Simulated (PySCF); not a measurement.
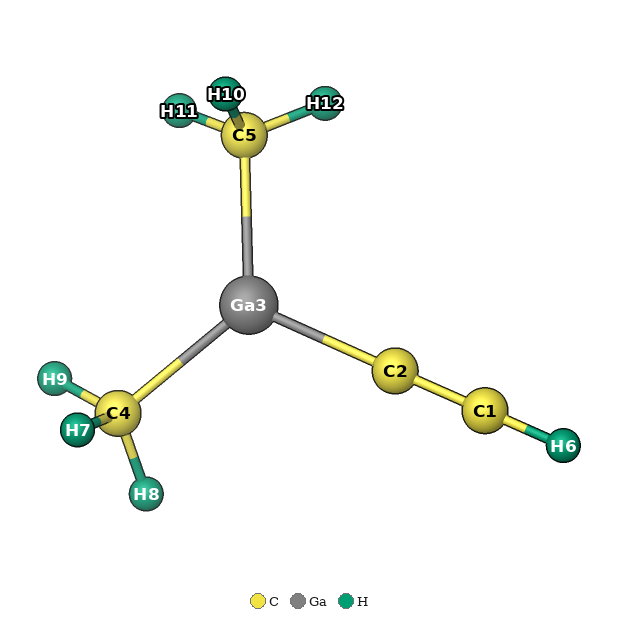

Computed geometry: GFN2-xTB optimisation. No frequency run is at hand to confirm it as a minimum. Method: delta-SCF UKS SCAN, pcX-2 on the ionised atom, pcseg-1 elsewhere, spin-free X2C (PySCF 2.14.0).

Give the core-electron binding energies (to vacuum) of C1 1s, C2 1s, C4 1s.

```
atom  level  binding energy (eV)
  C1     1s                289.8
  C2     1s                289.6
  C4     1s                289.8
```

The geometry is semi-empirical. Around Ga such bond lengths and angles can be off by a tenth of an ångström or more and by several degrees, and values that hang on the shape move with them.

Cost: the PySCF run behind this (12 atoms in its input) needed 2.2 min on one thread of Intel Xeon at 2.5 GHz, with a peak memory of 0.64 GiB. The host was shared with other jobs, which can slow a run.
